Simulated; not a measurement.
# CH5BN2O: energies of removing a hydrogen

The task is energies of removing a hydrogen, for CH5BN2O.

All numbers are computed with the Python package of the program. Level of theory: r2SCAN0/def2-SVPD.

### 1 The system

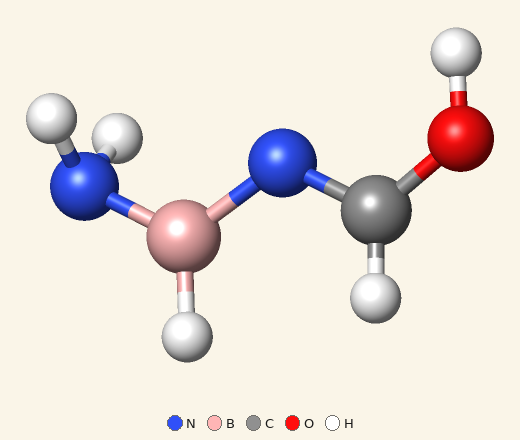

The structure that the script starts from, seen from a chosen angle (nitrogen blue, boron pink, carbon grey, oxygen red, hydrogen white).

The script holds or builds the structure itself.

### 2 Script

The input, run_bde.py:

```python
"""Cost of removing each kind of hydrogen from CH5BN2O, fragments frozen."""

import dft as az

BASIS = "def2-SVPD"
FUNCTIONAL = "R2SCAN0"


def energy(molecule, charge=0, unpaired=0):
    calc = (
        molecule.calculation()
        .basis(gaussian=BASIS)
        .functional(FUNCTIONAL)
    )
    if charge:
        calc = calc.charge(charge)
    if unpaired:
        calc = calc.spin("collinear", total=unpaired)
    report = calc.run(threads=1).report
    if report["published_state_doubts"]:
        print("  doubts:", report["published_state_doubts"])
    return report["free_energy_ev"]

def without(molecule, index):
    rest = az.Crystal.molecule()
    for i, site in enumerate(molecule.cartesian_sites):
        if i != index:
            rest = rest.atom(site.symbol, site.position_ang)
    return rest

geometry_ang = [
    ("N", (-1.954, -1.0953, 0.4486)),
    ("B", (-0.495, -0.9392, 0.3103)),
    ("N", (0.1085, 0.3812, -0.1447)),
    ("C", (1.4964, 0.5411, -0.2575)),
    ("O", (1.9462, 1.7464, -0.6785)),
    ("H", (-2.3111, -0.297, 1.1078)),
    ("H", (-2.3802, -0.8032, -0.4907)),
    ("H", (0.2245, -1.8564, 0.5518)),
    ("H", (2.1082, -0.2691, -0.0019)),
    ("H", (1.3397, 2.5402, -0.8422)),
]
ch5bn2o = az.Crystal.molecule()
for symbol, xyz in geometry_ang:
    ch5bn2o = ch5bn2o.atom(symbol, xyz)

whole = energy(ch5bn2o, 0)
hydrogen = energy(az.Crystal.molecule().atom("H", (0, 0, 0)), 0, 1)
print(f"E(molecule) = {whole:.5f} eV, E(H) = {hydrogen:.5f} eV")
for index in [6, 7, 8]:
    radical = energy(without(ch5bn2o, index), 0, 1)
    print(f"H{index}: homolysis {23.060548 * (radical + hydrogen - whole):.1f} kcal/mol")
    anion = energy(without(ch5bn2o, index), -1)
    print(f"H{index}: loss of a proton {23.060548 * (anion - whole):.1f} kcal/mol")
```

### 3 The calls as engine input

The engine receives this input (first run):

```yaml
crystal:
  periodic: [false, false, false]
  atoms:
    - { symbol: "N", position_ang: [-1.954, -1.0953, 0.4486] }
    - { symbol: B, position_ang: [-0.495, -0.9392, 0.3103] }
    - { symbol: "N", position_ang: [0.1085, 0.3812, -0.1447] }
    - { symbol: C, position_ang: [1.4964, 0.5411, -0.2575] }
    - { symbol: O, position_ang: [1.9462, 1.7464, -0.6785] }
    - { symbol: H, position_ang: [-2.3111, -0.297, 1.1078] }
    - { symbol: H, position_ang: [-2.3802, -0.8032, -0.4907] }
    - { symbol: H, position_ang: [0.2245, -1.8564, 0.5518] }
    - { symbol: H, position_ang: [2.1082, -0.2691, -0.0019] }
    - { symbol: H, position_ang: [1.3397, 2.5402, -0.8422] }
basis:
  gaussian:
    orbitals: def2-SVPD
hamiltonian:
  xc: r2scan0
```

### 4 Launch

Started as:

```console
$ python run_bde.py
```

Log:

```text
E(molecule) = -6811.71088 eV, E(H) = -13.58464 eV
H6: homolysis 98.5 kcal/mol
H6: loss of a proton 384.5 kcal/mol
H7: homolysis 102.2 kcal/mol
H7: loss of a proton 423.5 kcal/mol
H8: homolysis 102.7 kcal/mol
H8: loss of a proton 377.0 kcal/mol
```

Wall time 2.5 min (1 thread of Arm Neoverse N1, shared host); peak memory 0.42 GiB.

### 5 Inputs of later runs

The engine's inputs for some of the other runs:

Run 2, against run 1:

```diff
@@ -4,10 +4 @@
-    - { symbol: "N", position_ang: [-1.954, -1.0953, 0.4486] }
-    - { symbol: B, position_ang: [-0.495, -0.9392, 0.3103] }
-    - { symbol: "N", position_ang: [0.1085, 0.3812, -0.1447] }
-    - { symbol: C, position_ang: [1.4964, 0.5411, -0.2575] }
-    - { symbol: O, position_ang: [1.9462, 1.7464, -0.6785] }
-    - { symbol: H, position_ang: [-2.3111, -0.297, 1.1078] }
-    - { symbol: H, position_ang: [-2.3802, -0.8032, -0.4907] }
-    - { symbol: H, position_ang: [0.2245, -1.8564, 0.5518] }
-    - { symbol: H, position_ang: [2.1082, -0.2691, -0.0019] }
-    - { symbol: H, position_ang: [1.3397, 2.5402, -0.8422] }
+    - { symbol: H, position_ang: [0.0, 0.0, 0.0] }
@@ -18,0 +10,3 @@
+magnetization:
+  spin_polarized: true
+  initial_magnetization: 1.0
```

Run 4, against run 1:

```diff
@@ -10 +9,0 @@
-    - { symbol: H, position_ang: [-2.3802, -0.8032, -0.4907] }
@@ -18,0 +18 @@
+total_charge: -1.0
```

Run 8, against run 1:

```diff
@@ -12 +11,0 @@
-    - { symbol: H, position_ang: [2.1082, -0.2691, -0.0019] }
@@ -18,0 +18 @@
+total_charge: -1.0
```

### 6 What the script built

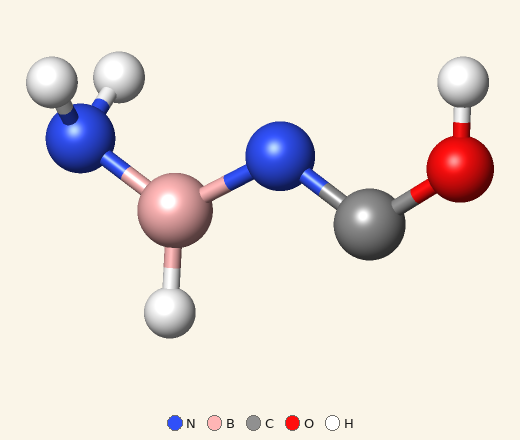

The system of run 8 as the script built it (9 atoms; nitrogen blue, boron pink, carbon grey, oxygen red, hydrogen white).

### 7 The runs side by side

The 8 runs, in the order started:

| run | system | unpaired or total moment | energy (eV) | <S²> | SCF cycles | CPU time (s) |
| --- | --- | --- | --- | --- | --- | --- |
| 1 | CH5BN2O | not set | -6811.7109 | 0.00 | 18 | 13 |
| 2 | H | 1 | -13.5846 | 0.75 | 7 | 0.52 |
| 3 | CH4BN2O | 1 | -6793.8555 | 0.76 | 24 | 27 |
| 4 | CH4BN2O, charge -1 | not set | -6795.0385 | 0.00 | 21 | 12 |
| 5 | CH4BN2O | 1 | -6793.6952 | 0.75 | 30 | 34 |
| 6 | CH4BN2O, charge -1 | not set | -6793.3467 | 0.00 | 33 | 21 |
| 7 | CH4BN2O | 1 | -6793.6737 | 0.76 | 24 | 28 |
| 8 | CH4BN2O, charge -1 | not set | -6795.3612 | 0.00 | 18 | 12 |

Totals carry meaning only in balanced differences at one level of theory.

### 8 Summary of results

```
                                              quantity                               value
weakest bond to hydrogen among those tried (homolysis)  H6 (counted from 0), 98.5 kcal/mol
            easiest loss of a proton among those tried                  H8, 377.0 kcal/mol
                                         runs compared                                   8
```

**Reading.** Atoms are numbered as in the script, from 0. The fragments aren't relaxed and zero-point energy is left out, so these aren't bond dissociation enthalpies. Losing a bare proton in the gas phase costs far more than homolysis, as charges must be parted. The dearest, run 5, took some 70 times as long as run 2. The geometry is a force-field or estimated start, not a minimum of this method, and the basis set is short of its limit. All parts are taken at fixed geometry, without zero-point energy.
